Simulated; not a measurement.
# Atomic motion in the optical modes of CdF₂

CdF₂, trigonal, space group P3̄m1 (No. 164). Drawn are three of the zone-centre modes. The arrows give direction and relative size of each atom's displacement. Modes computed with PBE by linear response (a plane-wave cutoff of 420 eV and 6 × 6 × 4 k-points).

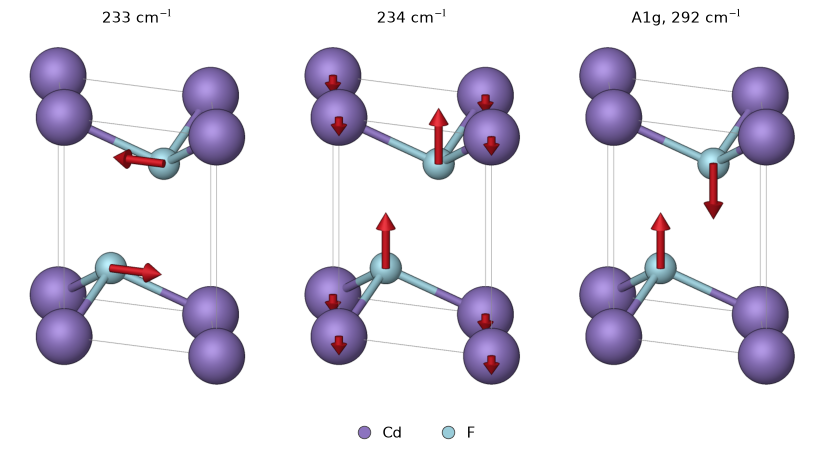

- The mode at 233 cm⁻¹ is twofold, so the motion can also point elsewhere; in it only F atoms move. It absorbs no infrared light.
- The mode at 234 cm⁻¹: F has 75 % of the kinetic energy.
- The A1g mode at 292 cm⁻¹: the Cd atom stays at rest and the F atoms move. It absorbs no infrared light.
- The electric field that a polar vibration sets up near the zone centre splits off a longitudinal mode at a higher frequency, which isn't drawn here.

This is a hypothetical crystal: its structure was drawn up for calculations, not measured.

Cost of the run (DFPT phonons, PBE, CdF2, 3 atoms, k-mesh 6×6×4, cutoff 420 eV): 17 s of wall time on 4 threads of Arm Neoverse V2, shared host.
